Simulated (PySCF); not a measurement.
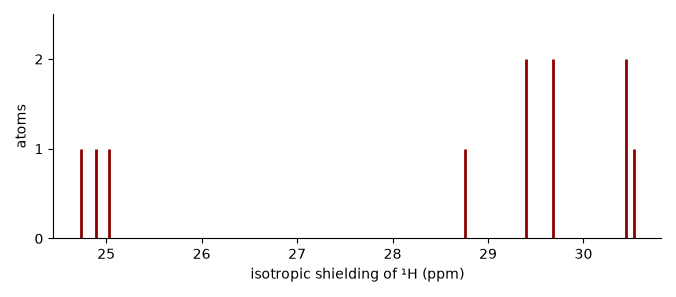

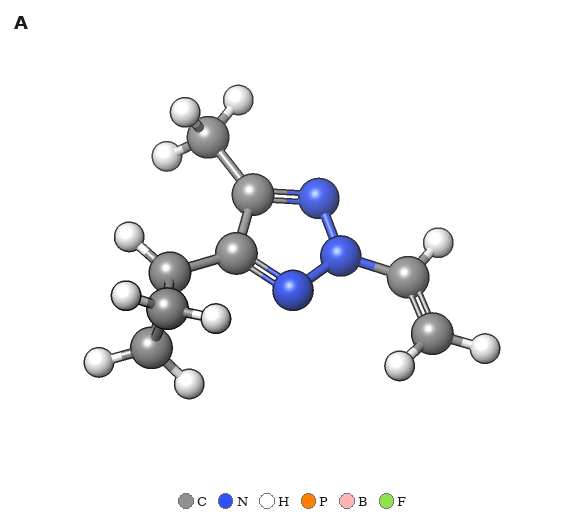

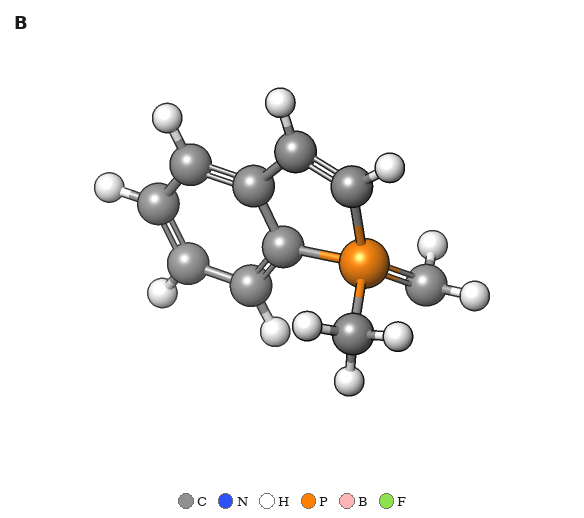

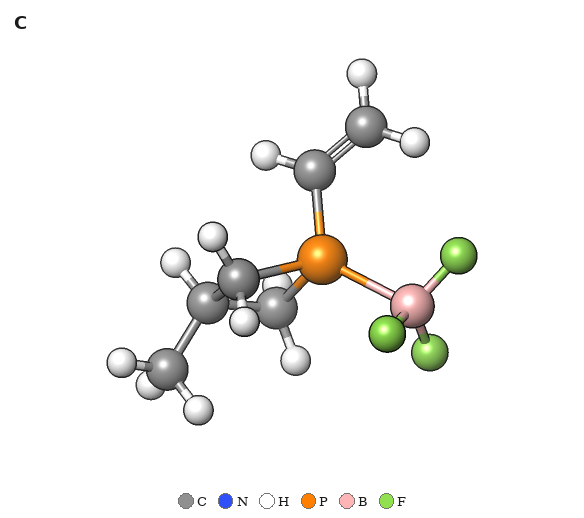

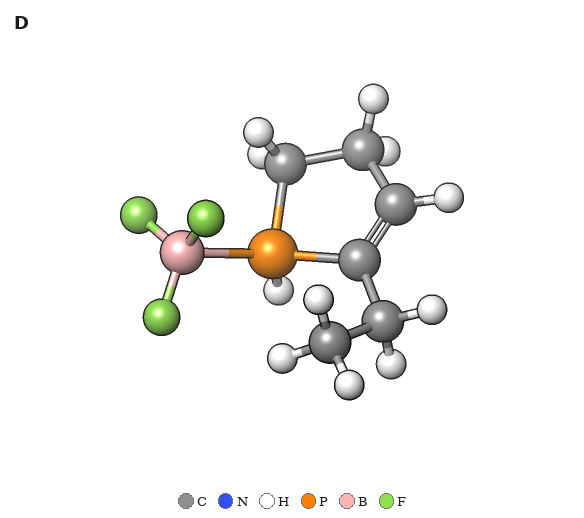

The sticks are computed shieldings of one of the molecules, for one fixed geometry (GFN2-xTB) with near-equal lines merged to their mean. Low shielding means a high chemical shift. Method: GIAO PBE0/pcSseg-1 NMR shielding, non-relativistic, gas phase (PySCF 2.14.0).

Question: Match the spectrum to a structure.

Answer: C, `C=C[P@+]1([B-](F)(F)F)C[C@@H](C)C1`. Its 11 H atoms give lines at 24.73, 24.89, 25.03, 28.76, 29.40 (2 atoms), 29.68 (2 atoms), 30.44 (2 atoms), 30.53 ppm.

The geometry is semi-empirical. Around B, P such bond lengths and angles can be off by a tenth of an ångström or more and by several degrees, and values that hang on the shape move with them.

Timing: 4 timed runs behind this (PBE0/pcSseg-1 NMR shielding; inputs of 22 atoms) took 2.4 to 2.8 min of wall time each, on one thread (processor not recorded).
